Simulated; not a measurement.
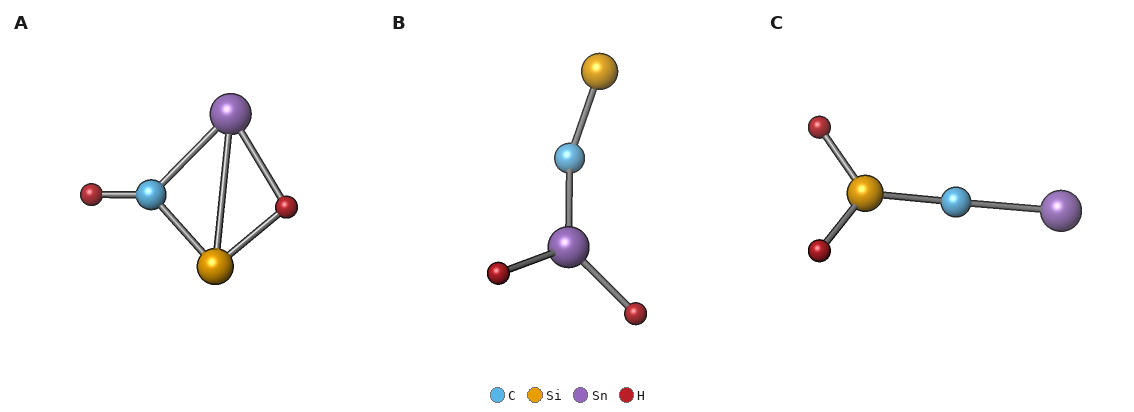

3 stationary structures of one formula. Geometries: PBE0-D4/def2-TZVP. Electronic energies: r2SCAN-D4/def2-TZVPP, without zero-point energy. No frequency run is at hand to confirm each as a minimum.

Which is lowest in energy, and by how much?

A is lowest (Cs); C lies 1.283 eV above it, B lies 2.573 eV above it (Cs).

Run times: 3 timed runs behind this (r2SCAN-D4/def2-TZVPP; inputs of 5 atoms) needed 3.4 to 3.8 s of wall time each, on 2 threads of Arm Neoverse V2. The hosts were shared with other jobs. The program was a development build.
